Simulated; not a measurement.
**GaSbC: geometry relaxation (part 1 of 2)**

The run: geometry relaxation of GaSbC (slab, 3 atoms in the cell). Method and program: DFT PBE+D3(BJ), scalar-relativistic, plane waves, PAW, PAW set soft_1, spin-polarised.

The input holds or restrains some coordinates. Forces given for the steps count only the free coordinates. Figures and captions count atoms from 1; the log counts them from 0 in places.

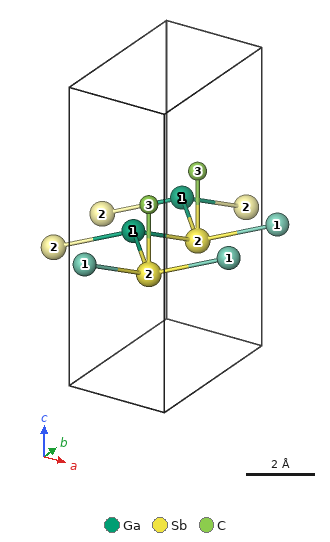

The input geometry (ball-and-stick view of the 1 × 2 repeat of the cell, with the vacuum cut short, seen slightly off an axis; neighbours outside the cell are drawn fainter; atoms are numbered from 1 in the order of the input). An atom can appear more than once, as a periodic image. Near neighbours in the periodic cell (some may lie outside the picture): Ga has 3 Sb at 2.61 Å; Sb has 1 C at 2.13 Å and 3 Ga at 2.61 Å; C has 1 Sb at 2.13 Å.

### Input
```yaml
crystal:
  lattice:
    - [4.3491655393, 0.0, 0.0]
    - [-2.1745827696, 3.7664878423, 0.0]
    - [0.0, 0.0, 16.2051452598]
  atoms:
    - { symbol: Ga, position: [0.3333333333, 0.6666666667, 0.2903488481] }
    - { symbol: Sb, position: [0.6666666667, 0.3333333333, 0.2468351833] }
    - { symbol: C, position: [0.6666666667, 1.3333333333, 0.3782296234], spin: 2.0 }
basis:
  ecutwfc: 420
kpoints:
  mp_grid: { grid: [6, 6, 1] }
hamiltonian:
  xc: pbe
  pseudopotentials: { kind: paw, paw: { folder: soft_1 } }
  dispersion: d3bj
scf:
  occupations: { method: gaussian, width: 0.05 }
output:
  forces: true
  eigenvalues: true
  populations: true
magnetization:
  spin_polarized: true
relax:
  adjacent_minimum: "off"
  f_tol: 0.025
  max_steps: 16
  constraints: [{ sites: [0, 1] }, { sites: [2], fix: xy }]
efield:
  axis: 3
  dipole_correction: true
  ramp_width: 0.04
```

Run on 1 thread of Intel Xeon (Granite Rapids), 32 GiB of memory available, shared host.

Command:
```bash
dft run input.yaml --threads 1 --pin off --max-ram 3072MiB --backend cpu --events-out ev --progress --plain --runs-dir out
```

### Output
```
Engine: dft, x86_64-unknown-linux-gnu
Pseudopotentials: kind: paw
Pseudopotential: Ga, paw, valence charge 13, recommended cutoff 420 eV (normal), [file]
Pseudopotential: Sb, paw, valence charge 15, recommended cutoff 420 eV (normal), [file]
Pseudopotential: C, paw, valence charge 4, recommended cutoff 420 eV (normal), [file]
Functional definition: PBE
  parameter kappa = 0.804
  parameter beta = 0.06672455060314922
  exchange = pbe_x(kappa = kappa, mu = beta*pi^2/3)
  correlation = pbe_c(beta = beta)
Crystal: 3 atoms, lattice volume = 265.458 Å³
Basis set: ecut = 420 eV, 5209 PW (Γ), exchange–correlation on 60×60×240 points (8 copies of the dense FFT grid, shifted against one another)
Bands: 21, of which v1, the nominal top of the filled ones, is band 16 counted from 1 (15 counted from 0)
Symmetry: 6 space group operations
k-points: 7 of 36 (time reversal used)
Non-local potential: Ga, projectors of the file, l = 0: 2, l = 1: 2, l = 2: 3, l = 3: 1
Non-local potential: Sb, projectors of the file, l = 0: 2, l = 1: 2, l = 2: 2, l = 3: 1
Non-local potential: C, projectors of the file, l = 0: 2, l = 1: 2, l = 2: 1
PAW form: soft (Blöchl's): semilocal exchange-correlation on the pseudo side does not see the compensation charge
PAW one-centre angular grid: Ga, 590 points (default); XC on 64 Gauss nodes
PAW one-centre angular grid: Sb, 590 points (default); XC on 64 Gauss nodes
PAW one-centre angular grid: C, 110 points (default); XC on 64 Gauss nodes
Initial density: superposition of atomic densities (neutral atoms: chi_scale 0, normalization atom)
Starting moments: Σ|m| = 2 μB on 1 of 3 sites
Initial wavefunctions: pseudopotential atomic-orbital guess
Functional: x = pbe(κ = 0.804, μ = 0.2195149727645171), c = pbe(β = 0.06672455060314922)
SCF iter   1: F=—  HF=-10513.250464 eV  |F-HF|=—  |Δ(HF+E_count)|=         —  Δρ=2.37e-2 (↑1.13e-2 ↓2.37e-2)  dr2=9.60e0  dr2_m=1.63e-1  M=1.034 μB ∫|m|=1.478 μB  β_m=0.30  ethr=3.10e-3  p=-0.000 e·Å  D=-4.63e-6 V/Å  ΔV_dip=0.00 eV  dr2_dipole=1.53e0  V_vac-E_F(+/−)=6.01/6.01 eV  ⟨swp⟩=7.0  Hψ=1604  notcnv=0
efield: sawtooth ramp at fractional position 0.7925 (placed from the atoms, in the widest stretch of the axis that holds none; the zero of the levels goes with the place), width 0.0400; the density the first Hamiltonian is built on has a dipole p = -0.000 e·Å; the dipole correction subtracts the counter field D = -4.63e-6 V/Å, which shifts the + side's vacuum level by +0.00 eV against the − side's; the planar-averaged density in the ramp window peaks in size at 3.3e-6 e/Å³
preconditioner: auto → Resta (q_TF=auto, 1.918 Å⁻¹)  ε∞=1.8  [insulator: Δε(μ)=0.123 eV  Ē_g=12.235 eV  σ=0.050 eV  W_gap=0.76  n_scr=38 (ndim 8)  ℏωp=10.7 eV  f_vac=0.652  D(μ)=2.45/eV (n_scr^D=6)  ε∞_Penn≈1.8  vacuum switching on, ρ_ref=1.1e-2 e/Å³]
spin=Collinear: Resta preconditioning applied to the charge; magnetization (m = ρ↑ − ρ↓) channel mixes plain (no charge-response kernel on spin).
SCF iter   2: F=—  HF=-10513.554062 eV  |F-HF|=—  |Δ(HF+E_count)|=   3.04e-1  Δρ=2.95e-2 (↑2.95e-2 ↓7.61e-3)  dr2=1.19e1  dr2_m=5.05e-1  M=0.500 μB ∫|m|=0.845 μB  β_m=0.30  ethr=3.10e-3  p=-0.389 e·Å  D=-2.65e-1 V/Å  ΔV_dip=4.30 eV  dr2_dipole=2.52e0  V_vac-E_F(+/−)=7.56/3.26 eV  ⟨swp⟩=5.7  Hψ=816  notcnv=0  defer=9  κ⁻¹=1.0e0(r=1)
SCF iter   3: F=—  HF=-10512.400456 eV  |F-HF|=—  |Δ(HF+E_count)|=    1.15e0  Δρ=1.02e-2 (↑1.02e-2 ↓9.48e-3)  dr2=1.86e-1  dr2_m=1.70e-1  M=0.455 μB ∫|m|=0.989 μB  β_m=0.30  ethr=3.10e-3  p=-0.159 e·Å  D=-1.08e-1 V/Å  ΔV_dip=1.75 eV  dr2_dipole=4.36e-4  V_vac-E_F(+/−)=6.49/4.74 eV  ⟨swp⟩=3.1  Hψ=581  notcnv=0  defer=12  κ⁻¹=2.4e-3(r=2)
SCF iter   4: F=—  HF=-10512.471560 eV  |F-HF|=—  |Δ(HF+E_count)|=   7.11e-2  Δρ=7.96e-3 (↑7.96e-3 ↓7.81e-3)  dr2=8.78e-2  dr2_m=1.20e-1  M=0.336 μB ∫|m|=0.912 μB  β_m=0.30  ethr=5.81e-4  p=-0.171 e·Å  D=-1.16e-1 V/Å  ΔV_dip=1.88 eV  dr2_dipole=2.76e-3  V_vac-E_F(+/−)=6.51/4.63 eV  ⟨swp⟩=2.0  Hψ=367  notcnv=0  defer=12  κ⁻¹=3.0e-4(r=3)
SCF iter   5: F=—  HF=-10512.521899 eV  |F-HF|=—  |Δ(HF+E_count)|=   5.03e-2  Δρ=5.61e-3 (↑5.61e-3 ↓5.17e-3)  dr2=6.02e-3  dr2_m=7.02e-2  M=0.332 μB ∫|m|=0.830 μB  β_m=0.30  ethr=2.74e-4  p=-0.211 e·Å  D=-1.44e-1 V/Å  ΔV_dip=2.33 eV  dr2_dipole=1.19e-3  V_vac-E_F(+/−)=6.64/4.31 eV  ⟨swp⟩=2.9  Hψ=437  notcnv=0  defer=12  κ⁻¹=8.1e-6(r=4)
SCF iter   6: F=—  HF=-10512.555885 eV  |F-HF|=—  |Δ(HF+E_count)|=   3.40e-2  Δρ=4.50e-3 (↑4.14e-3 ↓4.50e-3)  dr2=2.84e-3  dr2_m=4.53e-2  M=0.317 μB ∫|m|=0.763 μB  β_m=0.30  ethr=1.88e-5  p=-0.202 e·Å  D=-1.38e-1 V/Å  ΔV_dip=2.24 eV  dr2_dipole=4.29e-4  V_vac-E_F(+/−)=6.58/4.34 eV  ⟨swp⟩=2.3  Hψ=439  notcnv=0  defer=10  κ⁻¹=4.1e-6(r=5)
SCF iter   7: F=—  HF=-10512.577858 eV  |F-HF|=—  |Δ(HF+E_count)|=   2.20e-2  Δρ=3.61e-3 (↑3.61e-3 ↓3.52e-3)  dr2=1.42e-4  dr2_m=3.08e-2  M=0.298 μB ∫|m|=0.704 μB  β_m=0.30  ethr=8.89e-6  p=-0.205 e·Å  D=-1.40e-1 V/Å  ΔV_dip=2.27 eV  dr2_dipole=1.10e-7  V_vac-E_F(+/−)=6.59/4.32 eV  ⟨swp⟩=2.1  Hψ=363  notcnv=0  defer=9  κ⁻¹=4.3e-7(r=6)
SCF iter   8: F=—  HF=-10512.592599 eV  |F-HF|=—  |Δ(HF+E_count)|=   1.47e-2  Δρ=3.01e-3 (↑2.95e-3 ↓3.01e-3)  dr2=1.82e-4  dr2_m=2.16e-2  M=0.274 μB ∫|m|=0.652 μB  β_m=0.68  ethr=4.44e-7  p=-0.205 e·Å  D=-1.40e-1 V/Å  ΔV_dip=2.27 eV  dr2_dipole=3.34e-5  V_vac-E_F(+/−)=6.58/4.31 eV  ⟨swp⟩=3.8  Hψ=562  notcnv=0  defer=9
Mixer restart at iter 8: flushing history
spin-set hold released at iteration 8 (site moments contracting): the magnetisation degrees of freedom join the quasi-Newton model from the next iteration; the mixer history was flushed
SCF iter   9: F=—  HF=-10512.614261 eV  |F-HF|=—  |Δ(HF+E_count)|=   2.17e-2  Δρ=2.49e-3 (↑2.49e-3 ↓2.11e-3)  dr2=1.18e-3  dr2_m=1.28e-2  M=0.177 μB ∫|m|=0.533 μB  β_m=0.56  ethr=4.44e-7  p=-0.207 e·Å  D=-1.41e-1 V/Å  ΔV_dip=2.29 eV  dr2_dipole=9.42e-5  V_vac-E_F(+/−)=6.60/4.31 eV  ⟨swp⟩=3.1  Hψ=537  notcnv=0  defer=9  κ⁻¹=1.0e0(r=1)
density mixer auto → broyden: no gap read (density of states about μ 0.88 of a free-electron gas's, 38 screened modes)
SCF iter  10: F=—  HF=-10512.633872 eV  |F-HF|=—  |Δ(HF+E_count)|=   1.96e-2  Δρ=2.17e-3 (↑1.09e-3 ↓2.17e-3)  dr2=1.96e-2  dr2_m=6.11e-3  M=0.058 μB ∫|m|=0.403 μB  β_m=0.30  ethr=4.44e-7  p=-0.202 e·Å  D=-1.38e-1 V/Å  ΔV_dip=2.24 eV  dr2_dipole=3.39e-3  V_vac-E_F(+/−)=6.61/4.37 eV  ⟨swp⟩=3.2  Hψ=650  notcnv=0  defer=8  κ⁻¹=6.5e-2(r=2)
SCF iter  11: F=—  HF=-10512.642588 eV  |F-HF|=—  |Δ(HF+E_count)|=   8.72e-3  Δρ=1.18e-3 (↑6.06e-4 ↓1.18e-3)  dr2=9.54e-3  dr2_m=1.29e-3  M=0.007 μB ∫|m|=0.266 μB  β_m=0.90  ethr=4.44e-7  p=-0.209 e·Å  D=-1.42e-1 V/Å  ΔV_dip=2.31 eV  dr2_dipole=9.33e-4  V_vac-E_F(+/−)=6.68/4.37 eV  ⟨swp⟩=3.1  Hψ=619  notcnv=0  defer=8  κ⁻¹=1.2e-2(r=3)
SCF iter  12: F=—  HF=-10512.644106 eV  |F-HF|=—  |Δ(HF+E_count)|=   1.52e-3  Δρ=8.02e-4 (↑6.03e-4 ↓8.02e-4)  dr2=1.61e-3  dr2_m=9.89e-4  M=0.021 μB ∫|m|=0.243 μB  β_m=0.30  ethr=4.44e-7  p=-0.210 e·Å  D=-1.43e-1 V/Å  ΔV_dip=2.33 eV  dr2_dipole=6.53e-5  V_vac-E_F(+/−)=6.70/4.37 eV  ⟨swp⟩=3.4  Hψ=622  notcnv=0  defer=8  κ⁻¹=5.6e-3(r=4)
SCF iter  13: F=—  HF=-10512.648563 eV  |F-HF|=—  |Δ(HF+E_count)|=   4.46e-3  Δρ=2.73e-4 (↑2.73e-4 ↓2.45e-4)  dr2=3.92e-4  dr2_m=1.07e-4  M=0.007 μB ∫|m|=0.095 μB  β_m=0.30  ethr=4.44e-7  p=-0.213 e·Å  D=-1.45e-1 V/Å  ΔV_dip=2.35 eV  dr2_dipole=1.74e-5  V_vac-E_F(+/−)=6.76/4.41 eV  ⟨swp⟩=3.1  Hψ=653  notcnv=0  defer=8  κ⁻¹=1.3e-3(r=5)
SCF iter  14: F=—  HF=-10512.648956 eV  |F-HF|=—  |Δ(HF+E_count)|=   3.94e-4  Δρ=2.25e-4 (↑1.67e-4 ↓2.25e-4)  dr2=9.48e-5  dr2_m=8.35e-5  M=0.008 μB ∫|m|=0.095 μB  β_m=0.36  ethr=4.44e-7  p=-0.213 e·Å  D=-1.45e-1 V/Å  ΔV_dip=2.35 eV  dr2_dipole=6.94e-6  V_vac-E_F(+/−)=6.76/4.41 eV  ⟨swp⟩=2.5  Hψ=445  notcnv=0  defer=8  κ⁻¹=2.9e-4(r=6)
SCF iter  15: F=—  HF=-10512.649566 eV  |F-HF|=—  |Δ(HF+E_count)|=   6.10e-4  Δρ=1.33e-4 (↑1.33e-4 ↓8.03e-5)  dr2=8.87e-5  dr2_m=2.04e-5  M=-0.002 μB ∫|m|=0.032 μB  β_m=0.32  ethr=2.96e-7  p=-0.214 e·Å  D=-1.46e-1 V/Å  ΔV_dip=2.36 eV  dr2_dipole=1.13e-5  V_vac-E_F(+/−)=6.78/4.42 eV  ⟨swp⟩=3.6  Hψ=595  notcnv=0  defer=8  κ⁻¹=7.0e-5(r=7)
SCF iter  16: F=—  HF=-10512.649617 eV  |F-HF|=—  |Δ(HF+E_count)|=   5.04e-5  Δρ=1.10e-4 (↑1.10e-4 ↓7.74e-5)  dr2=6.49e-5  dr2_m=1.56e-5  M=-0.004 μB ∫|m|=0.021 μB  β_m=1.20  ethr=2.77e-7  p=-0.214 e·Å  D=-1.46e-1 V/Å  ΔV_dip=2.36 eV  dr2_dipole=7.68e-6  V_vac-E_F(+/−)=6.78/4.42 eV  ⟨swp⟩=2.0  Hψ=360  notcnv=0  defer=8  κ⁻¹=2.4e-5(r=8)
SCF iter  17: F=—  HF=-10512.649689 eV  |F-HF|=—  |Δ(HF+E_count)|=   7.18e-5  Δρ=3.25e-5 (↑3.25e-5 ↓2.79e-5)  dr2=6.60e-6  dr2_m=1.56e-6  M=-0.001 μB ∫|m|=0.007 μB  β_m=1.20  ethr=4.88e-8  p=-0.213 e·Å  D=-1.45e-1 V/Å  ΔV_dip=2.36 eV  dr2_dipole=6.66e-7  V_vac-E_F(+/−)=6.77/4.42 eV  ⟨swp⟩=9.4  Hψ=1592  notcnv=0  κ⁻¹=3.0e-6(r=8)
SCF iter  18: F=—  HF=-10512.649694 eV  |F-HF|=—  |Δ(HF+E_count)|=   5.60e-6  Δρ=3.02e-5 (↑3.02e-5 ↓2.19e-5)  dr2=1.12e-5  dr2_m=6.05e-7  M=-0.001 μB ∫|m|=0.003 μB  β_m=0.36  ethr=2.06e-8  p=-0.213 e·Å  D=-1.46e-1 V/Å  ΔV_dip=2.36 eV  dr2_dipole=1.14e-6  V_vac-E_F(+/−)=6.77/4.42 eV  ⟨swp⟩=6.0  Hψ=1218  notcnv=0  κ⁻¹=7.0e-6(r=8)
SCF iter  19: F=—  HF=-10512.649696 eV  |F-HF|=—  |Δ(HF+E_count)|=   2.08e-6  Δρ=1.07e-5 (↑1.07e-5 ↓9.10e-6)  dr2=1.40e-7  dr2_m=2.22e-7  M=-0.000 μB ∫|m|=0.003 μB  β_m=0.37  ethr=2.06e-8  p=-0.213 e·Å  D=-1.45e-1 V/Å  ΔV_dip=2.36 eV  dr2_dipole=1.12e-8  V_vac-E_F(+/−)=6.77/4.42 eV  ⟨swp⟩=5.9  Hψ=1114  notcnv=0  κ⁻¹=1.5e-5(r=8)
SCF iter  20: F=—  HF=-10512.649697 eV  |F-HF|=—  |Δ(HF+E_count)|=   1.08e-6  Δρ=3.32e-6 (↑3.32e-6 ↓3.28e-6)  dr2=5.43e-9  dr2_m=2.45e-8  M=-0.000 μB ∫|m|=0.001 μB  β_m=0.65  ethr=4.36e-10  p=-0.213 e·Å  D=-1.45e-1 V/Å  ΔV_dip=2.36 eV  dr2_dipole=6.16e-11  V_vac-E_F(+/−)=6.77/4.42 eV  ⟨swp⟩=5.1  Hψ=980  notcnv=0  κ⁻¹=2.5e-5(r=8)
SCF iter  21: F=-10512.649698 eV  HF=-10512.649697 eV  |F-HF|=3.82e-8  |Δ(HF+E_count)|=   1.38e-7  Δρ=1.53e-6 (↑1.53e-6 ↓1.36e-6)  dr2=4.03e-9  dr2_m=4.14e-9  M=-0.000 μB ∫|m|=0.000 μB  ethr=1.70e-11  p=-0.213 e·Å  D=-1.45e-1 V/Å  ΔV_dip=2.36 eV  dr2_dipole=9.50e-11  V_vac-E_F(+/−)=6.77/4.42 eV  ⟨swp⟩=2.7  Hψ=605  notcnv=0
WARN: the starting moments were not kept: the SCF closed with an absolute magnetisation of 1.6e-4 μB, where they sum to 2 μB in size (1 site). That is at most 0.1 of that sum. Measured as dr2_m measures the in/out step, that magnetisation stands 1.7e-9 eV from none, at or under the dr2_threshold of 1.6e-5 eV: it is no larger than a step whose dr2_m would equal this threshold. The system may hold no moment; this SCF shows only that its start led to no more than that. To try another start: raise the starting moments (crystal.atoms[].spin, magnetization.per_species, magnetization.initial_magnetization, or on a non-collinear deck that types none of these the spinor_matrix: blocks that start its atoms; where the total moment is fixed, keep their sum and leave initial_magnetization as it is; typed ones take the place of any that the run laid by itself, positive ones on a crystal's lanthanoids without a Hubbard term where scf.initial_density.shell_occupations: [] is typed) or, if the notice of its spin-set hold's release reads "site moments contracting" or "site moments show no strong build", lengthen the hold (scf.mixing.spin_hold: { on: { confirm: 4 } }). Each may lead to a state that holds a moment. A second SCF, from the converged charge density, with the starting moments and any scf.initial_density.shell_occupations laid on it anew, would have followed, and was not run: the deck does not ask for one (magnetization.retry_lost_moments is false, the default). To let it run, set magnetization.retry_lost_moments: true and run the deck again, where that key's refused combinations let it; where memory then withholds it, that run's warning says so.
SCF 1 converged in 21 iterations: F = -10512.649698 eV  dr2 = 4.03e-9
  greatest PAW one-centre occupation: 0.996 electrons in one spin orbital (limit 2), on the Sb atom at site 1 (counted from 0), in its partial waves of l = 2
relax step   1: F+E_penalty+E_count = -10512.64969751 eV  Δ(F+E_penalty+E_count) = +0.000e0 eV  max|allowed force component| = 3.737e-1 eV/Å  Δτ_max = 0.0000 Å  (21 SCF iters, dr2 threshold 1.56e-5 eV, accepted)
Initial density: handed on by an earlier stage of this run
Starting moments: Σ|m| = 2 μB on 1 of 3 sites; this step starts from the density that it was given
Initial wavefunctions: those handed on with the density
iter 1 solved again at ethr=1.50e-4 eV; its pass at ethr=3.10e-3 eV (dr2=4.79e-2 eV) is discarded
```

The PBE+D3(BJ) relaxation behind this (3 atoms in its input) took 21 s of wall time on one thread of Intel Xeon 6975P-C (Granite Rapids). The machine was shared, so the time is rough. The program was a development build.
